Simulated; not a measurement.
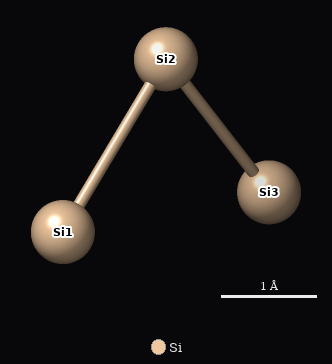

Fig. 1: The starting structure (ball-and-stick view, seen at an oblique angle; atoms are numbered from 1 in the order of the input).

# Geometry relaxation of Si₃

System: Si₃.
Method: RKS PBE0-D4/def2-TZVPP.

Figures and captions count atoms from 1; the log counts them from 0 in places.

**Input file**
```yaml
crystal:
  periodic: [false, false, false]
  atoms:
    - { symbol: Si, position_ang: [1.55679837, 0.00325756, 0.04227703] }
    - { symbol: Si, position_ang: [-0.38830658, 1.02800628, -0.01479749] }
    - { symbol: Si, position_ang: [-1.16639179, -1.03046384, -0.02742953] }
basis:
  gaussian: { orbitals: def2-TZVPP }
hamiltonian:
  xc: pbe0
  dispersion: d4
relax:
  f_tol: 0.002
  max_steps: 150
```

Machine: 4 threads of Intel Xeon (Granite Rapids), 16 GiB of memory available, shared host.

Command:
```bash
dft run input.yaml --threads 4 --pin off --max-ram 10240MiB --backend cpu --events-out ev --progress --plain --runs-dir out
```

**Log**
```
The last accepted step is kept in [file] (removed where the run ends without a failure and the disk answers)
Engine: dft, x86_64-unknown-linux-gnu
Functional definition: PBE0
  parameter a = 0.25
  parameter kappa = 0.804
  parameter beta = 0.06672455060314922
  exchange = (1 - a)*pbe_x(kappa = kappa, mu = beta*pi^2/3) + a*exact_x
  correlation = pbe_c(beta = beta)
873 factors; their error is unknown
mean field evaluation 1: about -23618.3271 eV, gradient 2.2e1 eV
mean field evaluation 2: about -23617.5462 eV, gradient 2.6e1 eV
mean field evaluation 4: about -23619.8571 eV, gradient 2.0e0 eV
mean field evaluation 8: about -23619.8729 eV, gradient 1.1e-1 eV
mean field evaluation 16: about -23619.9183 eV, gradient 3.2e-5 eV
mean field -23619.91830859 eV, -868.0159876850 hartree, gradient 3.2e-5 eV, S^2 0.000000; 0 other end points of the search recorded, 0 dependent functions left out
the calculation of the forces begins
reference -23619.91833152 eV, -868.0159885275 hartree; 21, 21 occupied and 105, 105 virtual orbitals, 873 factors
relax step   1: F+E_penalty+E_count = -23620.04379437 eV  Δ(F+E_penalty+E_count) = +0.000e0 eV  max|allowed force component| = 5.913e-1 eV/Å  Δτ_max = 0.0000 Å  (31 SCF iters, accepted)
these checks for a lower state are left out or cut short: starts, cluster_reference, orbital_swaps, neighbouring_geometries, increment
873 factors; their error is unknown
mean field -23619.95771325 eV, -868.0174357794 hartree, gradient 1.1e-5 eV, S^2 0.000000; 0 other end points of the search recorded, 0 dependent functions left out
the calculation of the forces begins
reference -23619.95773577 eV, -868.0174366070 hartree; 21, 21 occupied and 105, 105 virtual orbitals, 873 factors
relax step   2: F+E_penalty+E_count = -23620.07715145 eV  Δ(F+E_penalty+E_count) = -3.336e-2 eV  max|allowed force component| = 7.949e-2 eV/Å  Δτ_max = 0.0848 Å  (36 SCF iters, accepted)
these checks for a lower state are left out or cut short: starts, cluster_reference, orbital_swaps, neighbouring_geometries, increment
873 factors; their error is unknown
mean field evaluation 32: about -23619.9578 eV, gradient 3.9e-5 eV
mean field -23619.95783120 eV, -868.0174401141 hartree, gradient 3.9e-5 eV, S^2 0.000000; 0 other end points of the search recorded, 0 dependent functions left out
the calculation of the forces begins
reference -23619.95785373 eV, -868.0174409423 hartree; 21, 21 occupied and 105, 105 virtual orbitals, 873 factors
relax step   3: F+E_penalty+E_count = -23620.07749170 eV  Δ(F+E_penalty+E_count) = -3.402e-4 eV  max|allowed force component| = 1.442e-2 eV/Å  Δτ_max = 0.0052 Å  (33 SCF iters, accepted)
these checks for a lower state are left out or cut short: starts, cluster_reference, orbital_swaps, neighbouring_geometries, increment
873 factors; their error is unknown
mean field -23619.95776727 eV, -868.0174377649 hartree, gradient 6.6e-5 eV, S^2 0.000000; 0 other end points of the search recorded, 0 dependent functions left out
the calculation of the forces begins
reference -23619.95778982 eV, -868.0174385933 hartree; 21, 21 occupied and 105, 105 virtual orbitals, 873 factors
relax step   4: F+E_penalty+E_count = -23620.07750865 eV  Δ(F+E_penalty+E_count) = -1.695e-5 eV  max|allowed force component| = 3.077e-4 eV/Å  Δτ_max = 0.0017 Å  (25 SCF iters, accepted)
```

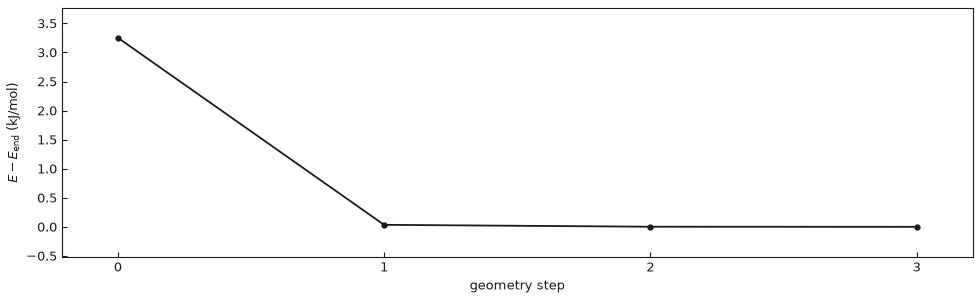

Fig. 2: Progress of the relaxation, step by step (the first geometry is step 0 here and step 1 in the log).

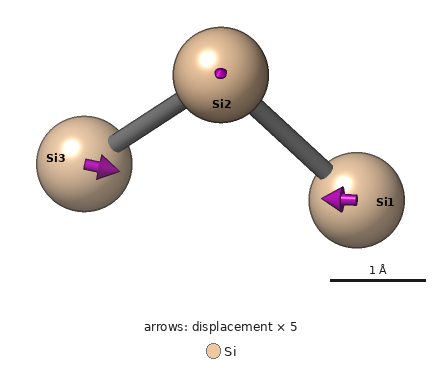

Fig. 3: The starting structure with the displacements as pink arrows, magnified 5 times (ball-and-stick view, seen at a tilt). The two geometries are laid on each other by the best rigid fit. The largest moves after the best rigid fit, 0.078 Å, are those of Si1 and Si3. Among the contacts that change: Si1–Si2 2.199 → 2.170 Å. Among the angles that change: Si1–Si2–Si3 82.9° → 78.9°. The energy falls by 3.25 kJ/mol in 3 geometry steps. The largest force component goes from 0.59 to 0.00031 eV/Å. (Atoms are counted from 1 in the order of the input.)

```
873 factors; their error is unknown
mean field -23619.95776727 eV, -868.0174377649 hartree, gradient 6.6e-5 eV, S^2 0.000000; 1 other end points of the search recorded, 0 dependent functions left out
the calculation of the forces begins
reference -23619.95778982 eV, -868.0174385933 hartree; 21, 21 occupied and 105, 105 virtual orbitals, 873 factors
Total energy: -23620.07753119 eV, -868.0218390077 hartree
Atom 0 at     1.487777    -0.033049     0.040552 Å, force     0.000308    -0.000069     0.000009 eV/Å
Atom 1 at    -0.395241     1.044983    -0.015056 Å, force    -0.000153     0.000236    -0.000005 eV/Å
Atom 2 at    -1.090436    -1.011134    -0.025446 Å, force    -0.000155    -0.000167    -0.000004 eV/Å
Dipole moment:    -0.029926     0.078953    -0.001139 e Å
```

**Trajectory as extended XYZ (Å, eV, eV/Å), 4 frames, from step=1 to step=4**
```
3
Properties=species:S:1:pos:R:3:forces:R:3 step=1 energy=-23620.04379
Si    1.5568    0.0033    0.0423   -0.5913   0.0656  -0.0163
Si   -0.3883    1.0280   -0.0148    0.1845  -0.5271   0.0072
Si   -1.1664   -1.0305   -0.0274    0.4068   0.4615   0.0091
3
Properties=species:S:1:pos:R:3:forces:R:3 step=2 energy=-23620.07715
Si    1.4832   -0.0381    0.0404   -0.0202   0.0367  -0.0007
Si   -0.3974    1.0509   -0.0151    0.0287  -0.0795   0.0011
Si   -1.0836   -1.0119   -0.0253   -0.0085   0.0428  -0.0004
3
Properties=species:S:1:pos:R:3:forces:R:3 step=3 energy=-23620.07749
Si    1.4866   -0.0342    0.0405   -0.0022   0.0075  -0.0001
Si   -0.3957    1.0463   -0.0151    0.0055  -0.0144   0.0002
Si   -1.0888   -1.0112   -0.0254   -0.0033   0.0070  -0.0001
3
Properties=species:S:1:pos:R:3:forces:R:3 step=4 energy=-23620.07751
Si    1.4878   -0.0330    0.0406    0.0003  -0.0001   0.0000
Si   -0.3952    1.0450   -0.0151   -0.0002   0.0002   0.0000
Si   -1.0904   -1.0111   -0.0254   -0.0002  -0.0002   0.0000
```

**Results in brief**

| quantity | value |
| --- | --- |
| outcome | converged |
| total energy | −23620.0775 eV |
| mean-field energy | −23619.9578 eV |
| SCF solution under orbital rotations | stable |
| largest force (length of the vector) at the end | under 0.001 eV/Å |
| wall time | 2.8 s (CPU time 9.5 s) |
| peak memory | 0.26 GiB |
